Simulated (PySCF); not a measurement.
# CH3O− (SMILES C[O-]), step by step

We compute a geometry optimisation (HF/Sapporo-DZP), then the harmonic vibrations, then the energy (DF-CCSD(T)/6-311+G**), then the excited states (TD-B97-K/6-311++G**) of CH3O−. 

The results are computed with PySCF 2.14.0.

## Step 1: The system as given

CH3O− has 5 atoms, charge -1, and is taken as a singlet. As SMILES, `C[O-]`. The shape was changed from the relaxed one by the stated rule. The run starts from this shape.

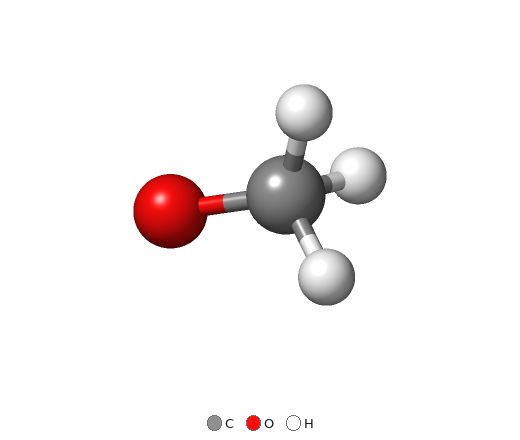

Viewed from a chosen angle; carbon grey, oxygen red, hydrogen white.

## Step 2: A structure relaxation at HF/Sapporo-DZP (density fitting, max memory mb 1860) (run 1)

Input file input.py:

```python
from pyscf import gto, scf
from pyscf.geomopt.geometric_solver import kernel as optimise

mol = gto.M(
    atom='''
C        0.004601      -0.043635      -0.030373
O        0.990336      -0.928919      -0.311284
H       -0.960694      -0.478221      -0.094082
H       -0.079135       0.887287      -0.689608
H       -0.079021       0.436386       1.000698
''',
    basis='sapporo-dzp',
    verbose=4,
    spin=0,
    charge=-1,
    max_memory=1860,
)

mf = scf.RHF(mol)
mf = mf.density_fit()
converged, mol_eq = optimise(mf, maxsteps=100, convergence_set='GAU_TIGHT')
print('converged:', converged)
print(mol_eq.tostring())

mf.reset(mol_eq)
mol = mol_eq
mf.kernel()
etot = mf.e_tot
print('E(%s) = %.9f' % ('HF', etot))
```

Started as:

```sh
$ OMP_NUM_THREADS=1 python input.py
```

Log:

```text
PySCF version 2.14.0

[... 22 lines left out ...]
convergence_set           GAU_TIGHT
[... 84 lines left out ...]
WARN: Even tempered Gaussians are generated as DF auxbasis for  H O C
[... 104 lines left out ...]
converged SCF energy = -114.388298841219
[... 161 lines left out ...]
converged SCF energy = -114.389336241097
[... 151 lines left out ...]
converged SCF energy = -114.389338932233
[... 141 lines left out ...]
converged SCF energy = -114.38933894971
[... 77 lines left out ...]
converged SCF energy = -114.389338949713
E(HF) = -114.389338950
```

It took 4.2 s on 1 thread of Arm Neoverse V1, shared host; peak memory 0.16 GiB.

The path in brief:

```
step  energy from the first frame kept (eV)  largest force (eV/Å)
   0                                 0.0000                2.4563
   1                                -0.1517                1.5134
   2                                -0.1779                0.3311
   3                                -0.1799                0.0760
   4                                -0.1800                0.0106
   5                                -0.1800                0.0038
   6                                -0.1800                0.0009
   7                                -0.1800                0.0002
```

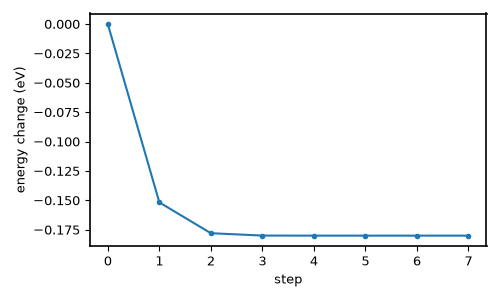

Energy along the run.

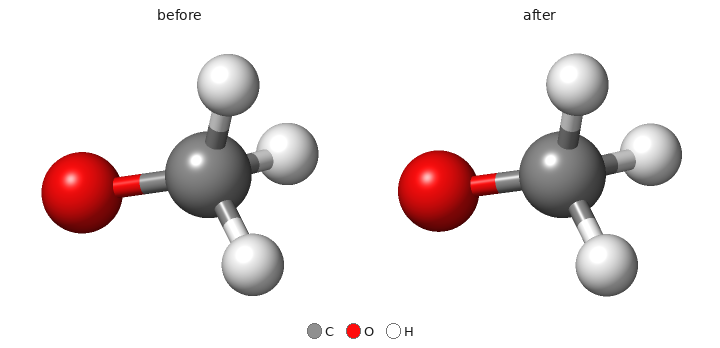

Before and after, at one scale.

After the run. Bond lengths: C1–O2 1.303 Å, C1–H3 1.143 Å, C1–H4 1.143 Å, C1–H5 1.143 Å. Angles: O2–C1–H3 116.9°, O2–C1–H4 116.9°, O2–C1–H5 116.9°, H3–C1–H4 101.1°, H3–C1–H5 101.1°, H4–C1–H5 101.1°.

## Step 3: The harmonic vibrations at HF/Sapporo-DZP (density fitting, max memory mb 1860) (run 2)

Input file run.py:

```python
import numpy
from pyscf import gto, symm
from pyscf.hessian import thermo

system = gto.M(
    atom='''
C     -0.470262     0.388798     0.116589
O      0.515859    -0.426497    -0.127893
H     -1.526925    -0.038190     0.032755
H     -0.552861     1.314296    -0.548638
H     -0.504948     0.860884     1.156693
''',
    spin=0,
    charge=-1,
    basis='sapporo-dzp',
    max_memory=1860,
    verbose=4,
)

hf = system.RHF()
hf = hf.density_fit()
hf.kernel()

e_final = hf.e_tot
print('E = %.10f Eh' % e_final)
hess = hf.Hessian().kernel()
modes = thermo.harmonic_analysis(system, hess)
print('frequencies (1/cm)', numpy.round(modes['freq_wavenumber'], 1))
symm.geom.TOLERANCE = 1e-3  # for the symmetry number
th = thermo.thermo(hf, modes['freq_au'], 1200, 101325)
thermo.dump_thermo(system, th)
```

Started as:

```sh
$ OMP_NUM_THREADS=1 python run.py
```

Log:

```text
PySCF version 2.14.0

[... 51 lines left out ...]
WARN: Even tempered Gaussians are generated as DF auxbasis for  H C O
[... 22 lines left out ...]
converged SCF energy = -114.389338949729
[... 16 lines left out ...]
Gibbs free energy [Eh] -114.46347
```

It took 6.9 s on 1 thread of Arm Neoverse V1, shared host; peak memory 0.26 GiB.

## Step 4: The energy at DF-CCSD(T)/6-311+G(d,p) (sfX2C, max memory mb 1860) (run 3)

Input file run.py:

```python
# C[O-]
from pyscf import gto, scf, cc

mol = gto.M(
    atom='''
C    0.012785  -0.056477  -0.034244
O    0.998906  -0.871772  -0.278726
H   -1.043886  -0.483471  -0.118072
H   -0.069821   0.869016  -0.699466
H   -0.021898   0.415602   1.005860
''',
    basis='6-311+g**',
    charge=-1,
    max_memory=1860,
    spin=0,
    verbose=4,
)

mf = scf.RHF(mol)
mf = mf.sfx2c1e()
mf.kernel()

mycc = cc.CCSD(mf).density_fit()
mycc.kernel()
e_t = mycc.ccsd_t()
e_final = mycc.e_tot + e_t
print('E = %.10f Eh' % e_final)
```

Started as:

```sh
$ OMP_NUM_THREADS=1 python run.py
```

Log:

```text
PySCF version 2.14.0

[... 61 lines left out ...]
converged SCF energy = -114.506112520989
[... 19 lines left out ...]
Init t2, MP2 energy = -114.920015027377  E_corr(MP2) -0.41390250638711
[... 14 lines left out ...]
RCCSD converged
[... 2 lines left out ...]
E = -114.9488183673 Eh
```

Wall time 11 s (1 thread of Arm Neoverse V1, shared host); peak memory 0.22 GiB.

## Step 5: The vertical excitations at TD-B97-K/6-311++G(d,p) (sfX2C, density fitting with def2-universal-jkfit, max memory mb 1860, spin of roots triplet) (run 4)

Input file calc.py:

```python
from pyscf import gto, dft, tdscf

molecule = gto.Mole()
molecule.atom = [
    ('C', (0.012785, -0.056477, -0.034244)),
    ('O', (0.998906, -0.871772, -0.278726)),
    ('H', (-1.043886, -0.483471, -0.118072)),
    ('H', (-0.069821, 0.869016, -0.699466)),
    ('H', (-0.021898, 0.415602, 1.005860)),
]
molecule.max_memory = 1860
molecule.verbose = 4
molecule.basis = '6-311++g**'
molecule.charge = -1
molecule.build()

ks = dft.RKS(molecule)
ks.xc = 'b97-k'
ks = ks.x2c()
ks = ks.density_fit(auxbasis='def2-universal-jkfit')
ks.kernel()

e_tot = ks.e_tot
print('E = %.10f Eh' % e_tot)

td = ks.TDDFT()
td.nstates = 3
td.singlet = False
td.kernel()
td.analyze()
roots = td.e * 27.211386
```

Started as:

```sh
$ OMP_NUM_THREADS=1 python calc.py
```

Log:

```text
PySCF version 2.14.0

[... 58 lines left out ...]
WARN: HOMO 0.180807127735289 == LUMO 0.180807339730059
[... 20 lines left out ...]
converged SCF energy = -115.155739906731
[... 22 lines left out ...]
** Transition electric dipole moments (AU) **
state          X           Y           Z        Dip. S.      Osc.
  1         0.0000      0.0000      0.0000      0.0000      0.0000
  2         0.0000      0.0000      0.0000      0.0000      0.0000
  3         0.0000      0.0000      0.0000      0.0000      0.0000

** Transition velocity dipole moments (imaginary part, AU) **
state          X           Y           Z        Dip. S.      Osc.
  1        -0.0000     -0.0000     -0.0000      0.0000      0.0000
  2        -0.0000     -0.0000     -0.0000      0.0000      0.0000
  3        -0.0000     -0.0000     -0.0000      0.0000      0.0000

** Transition magnetic dipole moments (imaginary part, AU) **
state          X           Y           Z
  1        -0.0000     -0.0000     -0.0000
  2        -0.0000     -0.0000     -0.0000
  3        -0.0000     -0.0000     -0.0000
```

It took 55 s on 1 thread of Arm Neoverse V1, shared host; peak memory 0.38 GiB.

The roots found:

```
excited state  energy (eV)
            1        2.216
            2        2.216
            3        3.013
```

## Step 6: Outcome

```
                                                                      quantity             value
                                run 1, HF/Sapporo-DZP: total energy at the end     -114.38934 Eh
                                            run 1, HF/Sapporo-DZP: HOMO energy          -1.99 eV
                                            run 1, HF/Sapporo-DZP: LUMO energy          10.76 eV
                                          run 1, HF/Sapporo-DZP: HOMO–LUMO gap          12.75 eV
                             run 2, HF/Sapporo-DZP: lowest harmonic wavenumber         1292 cm⁻¹
                            run 2, HF/Sapporo-DZP: highest harmonic wavenumber         2704 cm⁻¹
                                      run 2, HF/Sapporo-DZP: zero-point energy       97.9 kJ/mol
run 2, HF/Sapporo-DZP: ideal-gas entropy at 1200 K (symmetry number 3 as used)  71.6 cal/(mol K)
                                     run 3, DF-CCSD(T)/6-311+G**: total energy     -114.94882 Eh
              run 3, DF-CCSD(T)/6-311+G**: HOMO energy (Hartree–Fock orbitals)          -2.80 eV
              run 3, DF-CCSD(T)/6-311+G**: LUMO energy (Hartree–Fock orbitals)           6.09 eV
            run 3, DF-CCSD(T)/6-311+G**: HOMO–LUMO gap (Hartree–Fock orbitals)           8.89 eV
                               run 3, DF-CCSD(T)/6-311+G**: correlation energy        -442.7 mEh
                                   run 3, DF-CCSD(T)/6-311+G**: (T) correction        -13.25 mEh
                                    run 3, DF-CCSD(T)/6-311+G**: T1 diagnostic             0.014
                 run 4, TD-B97-K/6-311++G**: ground-state or mean-field energy     -115.15574 Eh
            run 4, TD-B97-K/6-311++G**: HOMO energy (B97-K Kohn–Sham orbitals)          -0.01 eV
            run 4, TD-B97-K/6-311++G**: LUMO energy (B97-K Kohn–Sham orbitals)           3.91 eV
          run 4, TD-B97-K/6-311++G**: HOMO–LUMO gap (B97-K Kohn–Sham orbitals)           3.92 eV
                  run 4, TD-B97-K/6-311++G**: lowest triplet excitation energy           2.22 eV
```

The optimisation (run 1, HF/Sapporo-DZP) took 7 steps and changed the energy by -0.180 eV. All 9 modes are real, so the shape is a minimum at this level. Mulliken charges (run 2, HF/Sapporo-DZP) run from -0.77 on O2 to +0.33 on C1. Mulliken charges (run 3, DF-CCSD(T)/6-311+G**) of the mean-field density run from -0.82 on O2 to -0.00 on C1; in a basis this large or diffuse they mean little. The triples (run 3, DF-CCSD(T)/6-311+G**) make up 3.0 % of the correlation energy. Roots above 0.0 eV lie over the negative of the HOMO energy, where a finite basis gives discretised continuum or poorly described Rydberg states.
